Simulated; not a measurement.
**YPtClO4: a short molecular-dynamics run**

Aim: set YPtClO4 (an element-swapped structure, 14 atoms, not relaxed) in motion for 40 steps of 0.5 fs under a Langevin thermostat at 600 K, and see how temperature, energy and positions respond.

All numbers below are computed with an electronic-structure code (DFT PBE, plane waves, PAW, scalar-relativistic, no spin polarisation).

## 1. The starting structure

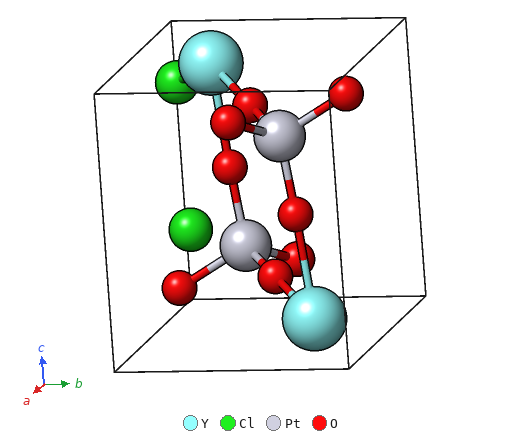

Start, viewed slightly off an axis; yttrium teal, chlorine green, platinum light grey, oxygen red. Each atom of the cell is drawn once.

Structure file:

```
CELL_PARAMETERS angstrom
5.15334 3.64454 0.00000
5.15334 -3.64454 0.00000
2.03025 0.00000 -6.58713
ATOMIC_POSITIONS crystal
Y 0.22105 0.22105 0.88962
Y 0.77895 0.77895 0.11038
Cl 0.00979 0.00979 0.23778
Cl 0.99021 0.99021 0.76222
Pt 0.36315 0.36315 0.26920
Pt 0.63685 0.63685 0.73080
O 0.29580 0.29580 0.53380
O 0.70420 0.70420 0.46620
O 0.45830 0.45830 0.79700
O 0.54170 0.54170 0.20300
O 0.50958 0.88778 0.84680
O 0.11222 0.49042 0.15320
O 0.49042 0.11222 0.15320
O 0.88778 0.50958 0.84680
```

## 2. Molecular dynamics

The input, input.yaml:

```yaml
crystal:
  lattice:
    - [5.153345, 3.644542, 0.0]
    - [5.153345, -3.644542, 0.0]
    - [2.030247, 0.0, -6.58713]
  atoms:
    - { symbol: "Y", position: [0.22105, 0.22105, 0.88962] }
    - { symbol: "Y", position: [0.77895, 0.77895, 0.11038] }
    - { symbol: Cl, position: [0.00979, 0.00979, 0.23778] }
    - { symbol: Cl, position: [0.99021, 0.99021, 0.76222] }
    - { symbol: Pt, position: [0.36315, 0.36315, 0.2692] }
    - { symbol: Pt, position: [0.63685, 0.63685, 0.7308] }
    - { symbol: O, position: [0.2958, 0.2958, 0.5338] }
    - { symbol: O, position: [0.7042, 0.7042, 0.4662] }
    - { symbol: O, position: [0.4583, 0.4583, 0.797] }
    - { symbol: O, position: [0.5417, 0.5417, 0.203] }
    - { symbol: O, position: [0.50958, 0.88778, 0.8468] }
    - { symbol: O, position: [0.11222, 0.49042, 0.1532] }
    - { symbol: O, position: [0.49042, 0.11222, 0.1532] }
    - { symbol: O, position: [0.88778, 0.50958, 0.8468] }
kpoints:
  mp_grid: { grid: [3, 3, 2] }
magnetization:
  spin_polarized: false
scf:
  occupations: { method: gaussian, width: 0.1 }
hamiltonian:
  pseudopotentials: { kind: paw }
  xc: pbe
basis:
  ecutwfc: 420
md:
  timestep: 0.5
  n_steps: 40
  ensemble: nvt_langevin
  temperature: 600.0
  initial_velocities: maxwell_boltzmann
  seed: 141273
```

Command:

```
$ dft run input.yaml --threads 2 --pin off --max-ram 2560MiB --backend cpu --events-out ev --progress --plain --runs-dir out
```

What it wrote:

```text
Warning: md: disabling space-group detection — thermal motion breaks the input geometry's symmetry, so no spatial operation reduces the k-mesh or symmetrises the density; time reversal is kept, so that k and −k are solved as one point where they differ and the mesh holds both, and exact exchange and, on two spinor components, a DFT+U term hold to it where the run has them: on two components no moment then forms, and a state that bears one, which a typed moment (crystal.atoms[].spin; refused beside efield: under a hybrid functional) reaches, can lie lower, under hf by electronvolts; crystal.symmetry.detect: false (a key that needs symmetry detection or time reversal refuses this as the deck is read) with time_reversal: false beside it drops time reversal too
Warning: RAYON_NUM_THREADS=2 ignored (pool sized by the plan → 2); use --threads N
Engine: dft, aarch64-unknown-linux-gnu
Pseudopotentials: kind: paw
Pseudopotential: Y, paw, valence charge 11, recommended cutoff 420 eV (normal), Y.paw
Pseudopotential: Cl, paw, valence charge 7, recommended cutoff 420 eV (normal), Cl.paw
Pseudopotential: Pt, paw, valence charge 18, recommended cutoff 420 eV (normal), Pt.paw
Pseudopotential: O, paw, valence charge 6, recommended cutoff 420 eV (normal), O.paw
Functional definition: PBE
  parameter kappa = 0.804
  parameter beta = 0.06672455060314922
  exchange = pbe_x(kappa = kappa, mu = beta*pi^2/3)
  correlation = pbe_c(beta = beta)
Crystal: 14 atoms, lattice volume = 247.433 Å³
Basis set: ecut = 420 eV, 4859 PW (Γ), exchange–correlation on 90×90×96 points (8 copies of the dense FFT grid, shifted against one another)
Bands: 74, of which v1, the nominal top of the filled ones, is band 60 counted from 1 (59 counted from 0)
Symmetry: 1 space group operations
k-points: 10 of 18 (time reversal used)
Non-local potential: Y, projectors of the file, l = 0: 3, l = 1: 2, l = 2: 2, l = 3: 1
Non-local potential: Cl, projectors of the file, l = 0: 2, l = 1: 2, l = 2: 2
Non-local potential: Pt, projectors of the file, l = 0: 3, l = 1: 2, l = 2: 2, l = 3: 1
Non-local potential: O, projectors of the file, l = 0: 2, l = 1: 2, l = 2: 1
PAW form: soft (Blöchl's): semilocal exchange-correlation on the pseudo side does not see the compensation charge
PAW one-centre angular grid: Y, 590 points (default); XC on 64 Gauss nodes
PAW one-centre angular grid: Cl, 110 points (default); XC on 64 Gauss nodes
PAW one-centre angular grid: Pt, 590 points (default); XC on 64 Gauss nodes
PAW one-centre angular grid: O, 110 points (default); XC on 64 Gauss nodes
Initial density: superposition of atomic densities (neutral atoms: chi_scale 0, normalization atom), corrected by the library's trained network
Initial wavefunctions: pseudopotential atomic-orbital guess
Functional: x = pbe(κ = 0.804, μ = 0.2195149727645171), c = pbe(β = 0.06672455060314922)
SCF iter   1: F=—  HF=-39437.062853 eV  |F-HF|=—  |Δ(HF+E_count)|=         —  Δρ=9.02e-3  dr2=1.30e-1  ethr=1.77e-3  ⟨swp⟩=5.8  Hψ=2731  notcnv=0  defer=21
preconditioner: auto → Resta (q_TF=auto, 2.418 Å⁻¹)  ε∞=4.6  [insulator: Δε(μ)=0.360 eV  Ē_g=12.374 eV  σ=0.100 eV  W_gap=0.99  n_scr=54 (ndim 8)  ℏωp=23.6 eV  f_vac=0.142  D(μ)=0.12/eV (n_scr^D=0)  ε∞_Penn≈4.6]
SCF iter   2: F=—  HF=-39437.049155 eV  |F-HF|=—  |Δ(HF+E_count)|=   1.37e-2  Δρ=4.84e-3  dr2=3.51e-2  ethr=1.09e-4  ⟨swp⟩=2.1  Hψ=1096  notcnv=0  defer=26
SCF iter   3: F=—  HF=-39437.046931 eV  |F-HF|=—  |Δ(HF+E_count)|=   2.22e-3  Δρ=2.84e-3  dr2=1.75e-2  ethr=2.92e-5  ⟨swp⟩=2.0  Hψ=1045  notcnv=0  defer=26
SCF iter   4: F=—  HF=-39437.046133 eV  |F-HF|=—  |Δ(HF+E_count)|=   7.98e-4  Δρ=1.53e-3  dr2=6.54e-3  ethr=1.46e-5  ⟨swp⟩=2.1  Hψ=913  notcnv=0  defer=26
SCF iter   5: F=—  HF=-39437.045518 eV  |F-HF|=—  |Δ(HF+E_count)|=   6.15e-4  Δρ=4.66e-4  dr2=5.87e-4  ethr=5.45e-6  ⟨swp⟩=2.0  Hψ=841  notcnv=0  defer=26
SCF iter   6: F=—  HF=-39437.045755 eV  |F-HF|=—  |Δ(HF+E_count)|=   2.37e-4  Δρ=5.05e-4  dr2=7.72e-4  ethr=4.89e-7  ⟨swp⟩=2.0  Hψ=1094  notcnv=0  defer=26
SCF iter   7: F=—  HF=-39437.045699 eV  |F-HF|=—  |Δ(HF+E_count)|=   5.62e-5  Δρ=9.73e-5  dr2=3.31e-5  ethr=4.89e-7  ⟨swp⟩=2.0  Hψ=915  notcnv=0  defer=26
SCF iter   8: F=—  HF=-39437.045621 eV  |F-HF|=—  |Δ(HF+E_count)|=   7.78e-5  Δρ=3.30e-5  dr2=3.83e-6  ethr=2.75e-8  ⟨swp⟩=2.0  Hψ=1138  notcnv=0  defer=26
SCF iter   9: F=—  HF=-39437.045387 eV  |F-HF|=—  |Δ(HF+E_count)|=   2.34e-4  Δρ=1.27e-5  dr2=4.28e-7  ethr=3.19e-9  ⟨swp⟩=2.0  Hψ=1014  notcnv=0  defer=26
SCF iter  10: F=—  HF=-39437.045388 eV  |F-HF|=—  |Δ(HF+E_count)|=   7.80e-7  Δρ=1.44e-5  dr2=6.01e-7  ethr=3.57e-10  ⟨swp⟩=2.0  Hψ=1073  notcnv=0  defer=26
SCF iter  11: F=—  HF=-39437.045388 eV  |F-HF|=—  |Δ(HF+E_count)|=   9.28e-9  Δρ=1.02e-5  dr2=3.12e-7  ethr=3.57e-10  ⟨swp⟩=2.0  Hψ=1078  notcnv=0  defer=26
SCF iter  12: F=—  HF=-39437.045388 eV  |F-HF|=—  |Δ(HF+E_count)|=   3.93e-9  Δρ=3.82e-6  dr2=3.95e-8  ethr=2.60e-10  ⟨swp⟩=1.0  Hψ=660  notcnv=0  defer=26
SCF iter  13: F=-39437.045388 eV  HF=-39437.045388 eV  |F-HF|=1.46e-11  |Δ(HF+E_count)|=   4.88e-9  Δρ=1.45e-6  dr2=5.72e-9  ethr=1.17e-11  ⟨swp⟩=4.0  Hψ=2287  notcnv=0
SCF 1 converged in 13 iterations: F = -39437.045388 eV  dr2 = 5.72e-9
md step     0: t =     0.00 fs  T =   557.1 K  F+E_penalty+E_count = -39437.04538761 eV  E_kin = 1.008228 eV  (13 SCF iters)
Initial density: handed on by an earlier stage of this run
Initial wavefunctions: those handed on with the density
iter 1 solved again at ethr=2.08e-6 eV; its pass at ethr=3.10e-3 eV (dr2=2.49e-3 eV) is discarded
SCF iter   1: F=—  HF=-39437.017946 eV  |F-HF|=—  |Δ(HF+E_count)|=         —  Δρ=1.12e-3  dr2=2.14e-3  ethr=2.08e-6  ⟨swp⟩=2.0  Hψ=2694  notcnv=0
preconditioner: auto → Resta (q_TF=auto, 2.418 Å⁻¹)  ε∞=4.6  [insulator: Δε(μ)=0.333 eV  Ē_g=12.390 eV  σ=0.100 eV  W_gap=0.98  n_scr=54 (ndim 8)  ℏωp=23.6 eV  f_vac=0.146  D(μ)=0.21/eV (n_scr^D=0)  ε∞_Penn≈4.6]
SCF iter   2: F=—  HF=-39437.017839 eV  |F-HF|=—  |Δ(HF+E_count)|=   1.07e-4  Δρ=8.85e-4  dr2=1.60e-3  ethr=1.79e-6  ⟨swp⟩=2.0  Hψ=1080  notcnv=0
SCF iter   3: F=—  HF=-39437.017666 eV  |F-HF|=—  |Δ(HF+E_count)|=   1.73e-4  Δρ=3.88e-4  dr2=2.78e-4  ethr=1.33e-6  ⟨swp⟩=2.2  Hψ=1060  notcnv=0
SCF iter   4: F=—  HF=-39437.017640 eV  |F-HF|=—  |Δ(HF+E_count)|=   2.53e-5  Δρ=1.67e-4  dr2=5.50e-5  ethr=2.31e-7  ⟨swp⟩=1.0  Hψ=740  notcnv=0
SCF iter   5: F=—  HF=-39437.017530 eV  |F-HF|=—  |Δ(HF+E_count)|=   1.11e-4  Δρ=5.29e-5  dr2=6.10e-6  ethr=4.58e-8  ⟨swp⟩=2.4  Hψ=1167  notcnv=0
SCF iter   6: F=—  HF=-39437.017288 eV  |F-HF|=—  |Δ(HF+E_count)|=   2.42e-4  Δρ=3.60e-5  dr2=3.39e-6  ethr=5.09e-9  ⟨swp⟩=2.0  Hψ=972  notcnv=0
```

## 3. The log goes on

The log, continued:

```text
SCF iter   7: F=—  HF=-39437.017288 eV  |F-HF|=—  |Δ(HF+E_count)|=   9.49e-8  Δρ=1.28e-5  dr2=3.19e-7  ethr=2.83e-9  ⟨swp⟩=2.1  Hψ=1151  notcnv=0
SCF iter   8: F=—  HF=-39437.017288 eV  |F-HF|=—  |Δ(HF+E_count)|=   8.68e-8  Δρ=9.79e-6  dr2=2.27e-7  ethr=2.66e-10  ⟨swp⟩=2.0  Hψ=1059  notcnv=0
SCF iter   9: F=—  HF=-39437.017288 eV  |F-HF|=—  |Δ(HF+E_count)|=   3.24e-8  Δρ=3.34e-6  dr2=2.94e-8  ethr=1.89e-10  ⟨swp⟩=1.0  Hψ=740  notcnv=0
SCF iter  10: F=—  HF=-39437.017288 eV  |F-HF|=—  |Δ(HF+E_count)|=   1.53e-8  Δρ=2.63e-6  dr2=1.95e-8  ethr=1.17e-11  ⟨swp⟩=4.0  Hψ=2347  notcnv=0
SCF iter  11: F=-39437.017288 eV  HF=-39437.017288 eV  |F-HF|=1.64e-9  |Δ(HF+E_count)|=  6.62e-10  Δρ=8.30e-7  dr2=1.54e-9  ethr=1.17e-11  ⟨swp⟩=4.0  Hψ=2044  notcnv=0
SCF 2 converged in 11 iterations: F = -39437.017288 eV  dr2 = 1.54e-9
md step     1: t =     0.50 fs  T =   540.9 K  F+E_penalty+E_count = -39437.01728789 eV  E_kin = 0.978797 eV  (11 SCF iters)
iter 1 solved again at ethr=1.92e-6 eV; its pass at ethr=3.10e-3 eV (dr2=2.31e-3 eV) is discarded
SCF iter   1: F=—  HF=-39436.994457 eV  |F-HF|=—  |Δ(HF+E_count)|=         —  Δρ=1.07e-3  dr2=2.00e-3  ethr=1.92e-6  ⟨swp⟩=2.0  Hψ=2615  notcnv=0
preconditioner: auto → Resta (q_TF=auto, 2.418 Å⁻¹)  ε∞=4.6  [insulator: Δε(μ)=0.338 eV  Ē_g=12.393 eV  σ=0.100 eV  W_gap=0.98  n_scr=54 (ndim 8)  ℏωp=23.6 eV  f_vac=0.146  D(μ)=0.19/eV (n_scr^D=0)  ε∞_Penn≈4.6]
SCF iter   2: F=—  HF=-39436.994371 eV  |F-HF|=—  |Δ(HF+E_count)|=   8.61e-5  Δρ=8.73e-4  dr2=1.58e-3  ethr=1.67e-6  ⟨swp⟩=2.0  Hψ=1099  notcnv=0
SCF iter   3: F=—  HF=-39436.994198 eV  |F-HF|=—  |Δ(HF+E_count)|=   1.73e-4  Δρ=3.75e-4  dr2=2.60e-4  ethr=1.32e-6  ⟨swp⟩=2.0  Hψ=1037  notcnv=0
SCF iter   4: F=—  HF=-39436.994178 eV  |F-HF|=—  |Δ(HF+E_count)|=   2.02e-5  Δρ=1.55e-4  dr2=4.80e-5  ethr=2.17e-7  ⟨swp⟩=1.0  Hψ=740  notcnv=0
SCF iter   5: F=—  HF=-39436.994083 eV  |F-HF|=—  |Δ(HF+E_count)|=   9.44e-5  Δρ=5.01e-5  dr2=5.53e-6  ethr=4.00e-8  ⟨swp⟩=2.3  Hψ=1132  notcnv=0
SCF iter   6: F=—  HF=-39436.993834 eV  |F-HF|=—  |Δ(HF+E_count)|=   2.49e-4  Δρ=3.45e-5  dr2=3.11e-6  ethr=4.61e-9  ⟨swp⟩=2.0  Hψ=975  notcnv=0
SCF iter   7: F=—  HF=-39436.993834 eV  |F-HF|=—  |Δ(HF+E_count)|=   9.72e-8  Δρ=1.21e-5  dr2=2.76e-7  ethr=2.59e-9  ⟨swp⟩=2.1  Hψ=1154  notcnv=0
SCF iter   8: F=—  HF=-39436.993834 eV  |F-HF|=—  |Δ(HF+E_count)|=   8.84e-8  Δρ=9.59e-6  dr2=2.24e-7  ethr=2.30e-10  ⟨swp⟩=2.0  Hψ=1063  notcnv=0
SCF iter   9: F=—  HF=-39436.993834 eV  |F-HF|=—  |Δ(HF+E_count)|=   2.98e-8  Δρ=2.49e-6  dr2=1.78e-8  ethr=1.86e-10  ⟨swp⟩=2.2  Hψ=1117  notcnv=0
SCF iter  10: F=-39436.993834 eV  HF=-39436.993834 eV  |F-HF|=2.70e-9  |Δ(HF+E_count)|=   9.03e-9  Δρ=1.83e-6  dr2=9.14e-9  ethr=1.17e-11  ⟨swp⟩=4.0  Hψ=2294  notcnv=0
SCF 3 converged in 10 iterations: F = -39436.993834 eV  dr2 = 9.14e-9
md step     2: t =     1.00 fs  T =   533.6 K  F+E_penalty+E_count = -39436.99383426 eV  E_kin = 0.965549 eV  (10 SCF iters)
[... from here on, the SCF cycles and remarks between the steps are left out ...]
md step     3: t =     1.50 fs  T =   553.0 K  F+E_penalty+E_count = -39436.97622709 eV  E_kin = 1.000807 eV  (10 SCF iters)
md step     4: t =     2.00 fs  T =   557.7 K  F+E_penalty+E_count = -39436.96563522 eV  E_kin = 1.009304 eV  (10 SCF iters)
md step     5: t =     2.50 fs  T =   555.7 K  F+E_penalty+E_count = -39436.96247065 eV  E_kin = 1.005701 eV  (6 SCF iters)
md step     6: t =     3.00 fs  T =   550.3 K  F+E_penalty+E_count = -39436.96985014 eV  E_kin = 0.995811 eV  (7 SCF iters)
md step     7: t =     3.50 fs  T =   580.4 K  F+E_penalty+E_count = -39436.98736965 eV  E_kin = 1.050332 eV  (6 SCF iters)
md step     8: t =     4.00 fs  T =   582.4 K  F+E_penalty+E_count = -39437.01037059 eV  E_kin = 1.053948 eV  (6 SCF iters)
md step     9: t =     4.50 fs  T =   591.6 K  F+E_penalty+E_count = -39437.03567959 eV  E_kin = 1.070509 eV  (7 SCF iters)
md step    10: t =     5.00 fs  T =   612.7 K  F+E_penalty+E_count = -39437.06332370 eV  E_kin = 1.108783 eV  (11 SCF iters)
md step    11: t =     5.50 fs  T =   613.2 K  F+E_penalty+E_count = -39437.09381946 eV  E_kin = 1.109696 eV  (7 SCF iters)
md step    12: t =     6.00 fs  T =   633.4 K  F+E_penalty+E_count = -39437.12558644 eV  E_kin = 1.146287 eV  (6 SCF iters)
md step    13: t =     6.50 fs  T =   668.7 K  F+E_penalty+E_count = -39437.15806574 eV  E_kin = 1.210085 eV  (5 SCF iters)
md step    14: t =     7.00 fs  T =   678.1 K  F+E_penalty+E_count = -39437.19294607 eV  E_kin = 1.227088 eV  (6 SCF iters)
md step    15: t =     7.50 fs  T =   707.3 K  F+E_penalty+E_count = -39437.22760729 eV  E_kin = 1.280045 eV  (7 SCF iters)
md step    16: t =     8.00 fs  T =   713.5 K  F+E_penalty+E_count = -39437.25876139 eV  E_kin = 1.291161 eV  (6 SCF iters)
md step    17: t =     8.50 fs  T =   717.3 K  F+E_penalty+E_count = -39437.28765898 eV  E_kin = 1.297989 eV  (6 SCF iters)
md step    18: t =     9.00 fs  T =   700.7 K  F+E_penalty+E_count = -39437.31324512 eV  E_kin = 1.267976 eV  (6 SCF iters)
md step    19: t =     9.50 fs  T =   727.0 K  F+E_penalty+E_count = -39437.33542954 eV  E_kin = 1.315583 eV  (7 SCF iters)
md step    20: t =    10.00 fs  T =   741.6 K  F+E_penalty+E_count = -39437.35423659 eV  E_kin = 1.341958 eV  (8 SCF iters)
md step    21: t =    10.50 fs  T =   700.0 K  F+E_penalty+E_count = -39437.36867655 eV  E_kin = 1.266802 eV  (4 SCF iters)
md step    22: t =    11.00 fs  T =   702.4 K  F+E_penalty+E_count = -39437.37862912 eV  E_kin = 1.271111 eV  (4 SCF iters)
md step    23: t =    11.50 fs  T =   689.6 K  F+E_penalty+E_count = -39437.38340888 eV  E_kin = 1.247921 eV  (4 SCF iters)
md step    24: t =    12.00 fs  T =   688.2 K  F+E_penalty+E_count = -39437.38334769 eV  E_kin = 1.245352 eV  (4 SCF iters)
md step    25: t =    12.50 fs  T =   678.8 K  F+E_penalty+E_count = -39437.37883978 eV  E_kin = 1.228362 eV  (4 SCF iters)
md step    26: t =    13.00 fs  T =   669.4 K  F+E_penalty+E_count = -39437.37001114 eV  E_kin = 1.211303 eV  (5 SCF iters)
md step    27: t =    13.50 fs  T =   631.1 K  F+E_penalty+E_count = -39437.35787730 eV  E_kin = 1.141995 eV  (4 SCF iters)
md step    28: t =    14.00 fs  T =   608.1 K  F+E_penalty+E_count = -39437.34262289 eV  E_kin = 1.100514 eV  (4 SCF iters)
md step    29: t =    14.50 fs  T =   590.5 K  F+E_penalty+E_count = -39437.32420039 eV  E_kin = 1.068616 eV  (4 SCF iters)
md step    30: t =    15.00 fs  T =   586.2 K  F+E_penalty+E_count = -39437.30282540 eV  E_kin = 1.060731 eV  (7 SCF iters)
md step    31: t =    15.50 fs  T =   572.2 K  F+E_penalty+E_count = -39437.27970601 eV  E_kin = 1.035513 eV  (5 SCF iters)
md step    32: t =    16.00 fs  T =   539.3 K  F+E_penalty+E_count = -39437.25622420 eV  E_kin = 0.975848 eV  (5 SCF iters)
md step    33: t =    16.50 fs  T =   526.5 K  F+E_penalty+E_count = -39437.23375881 eV  E_kin = 0.952803 eV  (4 SCF iters)
md step    34: t =    17.00 fs  T =   506.5 K  F+E_penalty+E_count = -39437.21397953 eV  E_kin = 0.916523 eV  (4 SCF iters)
md step    35: t =    17.50 fs  T =   495.3 K  F+E_penalty+E_count = -39437.19642197 eV  E_kin = 0.896395 eV  (5 SCF iters)
md step    36: t =    18.00 fs  T =   490.4 K  F+E_penalty+E_count = -39437.18070993 eV  E_kin = 0.887509 eV  (4 SCF iters)
md step    37: t =    18.50 fs  T =   480.1 K  F+E_penalty+E_count = -39437.16678537 eV  E_kin = 0.868766 eV  (4 SCF iters)
md step    38: t =    19.00 fs  T =   505.4 K  F+E_penalty+E_count = -39437.15403896 eV  E_kin = 0.914626 eV  (5 SCF iters)
md step    39: t =    19.50 fs  T =   507.7 K  F+E_penalty+E_count = -39437.14357754 eV  E_kin = 0.918738 eV  (5 SCF iters)
iter 1 solved again at ethr=1.54e-6 eV; its pass at ethr=3.10e-3 eV (dr2=1.85e-3 eV) is discarded
SCF iter   1: F=—  HF=-39437.137774 eV  |F-HF|=—  |Δ(HF+E_count)|=         —  Δρ=1.01e-3  dr2=1.58e-3  ethr=1.54e-6  ⟨swp⟩=2.0  Hψ=2826  notcnv=0
preconditioner: auto → LDOS  [insulator: Δε(μ)=0.102 eV  Ē_g=11.980 eV  σ=0.100 eV  W_gap=0.52  n_scr=54 (ndim 8)  ℏωp=23.6 eV  f_vac=0.150  D(μ)=5.22/eV (n_scr^D=24)  ε∞_Penn≈4.9  β→1.0]
SCF iter   2: F=—  HF=-39437.137653 eV  |F-HF|=—  |Δ(HF+E_count)|=   1.21e-4  Δρ=5.16e-4  dr2=3.99e-4  ethr=1.32e-6  ⟨swp⟩=2.3  Hψ=1199  notcnv=0
SCF iter   3: F=—  HF=-39437.137589 eV  |F-HF|=—  |Δ(HF+E_count)|=   6.49e-5  Δρ=1.66e-4  dr2=6.89e-5  ethr=3.32e-7  ⟨swp⟩=2.0  Hψ=1235  notcnv=0
SCF iter   4: F=—  HF=-39437.137463 eV  |F-HF|=—  |Δ(HF+E_count)|=   1.25e-4  Δρ=5.60e-5  dr2=1.04e-5  ethr=5.74e-8  ⟨swp⟩=2.0  Hψ=1231  notcnv=0
SCF iter   5: F=—  HF=-39437.137206 eV  |F-HF|=—  |Δ(HF+E_count)|=   2.57e-4  Δρ=2.13e-5  dr2=1.20e-6  ethr=8.71e-9  ⟨swp⟩=3.0  Hψ=1118  notcnv=0
SCF iter   6: F=—  HF=-39437.137206 eV  |F-HF|=—  |Δ(HF+E_count)|=   1.19e-7  Δρ=6.28e-6  dr2=9.97e-8  ethr=1.00e-9  ⟨swp⟩=2.0  Hψ=1086  notcnv=0
SCF iter   7: F=-39437.137206 eV  HF=-39437.137206 eV  |F-HF|=2.49e-9  |Δ(HF+E_count)|=   9.66e-9  Δρ=1.85e-6  dr2=6.81e-9  ethr=1.17e-11  ⟨swp⟩=3.0  Hψ=2825  notcnv=0
SCF 41 converged in 7 iterations: F = -39437.137206 eV  dr2 = 6.81e-9
md step    40: t =    20.00 fs  T =   486.7 K  F+E_penalty+E_count = -39437.13720564 eV  E_kin = 0.880776 eV  (7 SCF iters)
SCF converged after 7 iterations
Free energy (F): -39437.137206 eV
Harris-Foulkes:  -39437.137206 eV  (|F-HF|=2.49e-9)
Internal energy: -39437.111535 eV  (E = F + TS)
E sigma→0 (E₀):  -39437.124370 eV
Entropy (-TS):   -0.025671 eV (-1.834 meV/atom)
Fermi energy:    5.425529 eV
--- Per-component energies (eV) ---
  E_band       = -1405.160553
  E_kinetic    = 3573.087985
  E_local      = -12135.894320  (includes V_loc(G=0)·N_el)
  E_nonlocal   = 938.579706
  E_hartree    = 4578.219848
  E_xc         = -1663.359566
  E_vxc        = -1985.114931  (∫ρ·V_xc dr)
  E_paw        = -27133.740804  (= ΣΔE_a)
  E_vpaw       = -952.276038  (= ΣTr[D̂ρ^β])
  E_aug_tail   = 0.019451  (compensation charges beyond the density's cutoff)
  E_ewald      = -7594.023836
  E_smearing   = -0.025671  (= −TS)
  E_closure    = -0.000000  (closes the sum)
  Σ components = -39437.137206   (vs F -39437.137206, Δ=0.00e0)
--- Forces (eV/Å), atoms counted from 1 ---
  atom   1  Y     -0.50957985    -0.08967692     0.02405936
  atom   2  Y      0.14755650     0.04985369     0.68418961
  atom   3  Cl    -0.04514987    -0.06372358    -0.91416056
  atom   4  Cl    -0.14863656     0.25276757    -0.02550847
  atom   5  Pt     0.88577793    -0.42002457    -0.28360055
  atom   6  Pt    -1.13684987    -0.41598997     0.64676184
  atom   7  O      0.06356752     0.16341542     1.27460954
  atom   8  O     -0.08556193    -0.10929305    -0.92741718
  atom   9  O      1.73545818    -0.30222823     0.60205791
  atom  10  O     -1.48741819     0.28433308    -0.35012072
  atom  11  O     -0.20225070     2.00414619     0.51107545
  atom  12  O      0.22068459     2.51058465    -0.26879833
  atom  13  O      0.19443270    -2.25129197    -0.46486057
  atom  14  O      0.36795463    -1.61287056    -0.50823862
  max |Σ_I F_I| component: 4.87e-5 eV/Å
--- MD trajectory: 40 steps, t = 0.0 → 20.0 fs ---
  final state: T = 486.7 K   F+E_penalty+E_count = -39437.13720564 eV   E_kin = 0.880776 eV
```

It took 4.9 min on 2 threads of Arm Neoverse V1, shared host; peak memory 0.67 GiB.

(Continued in part 2 of 2.)
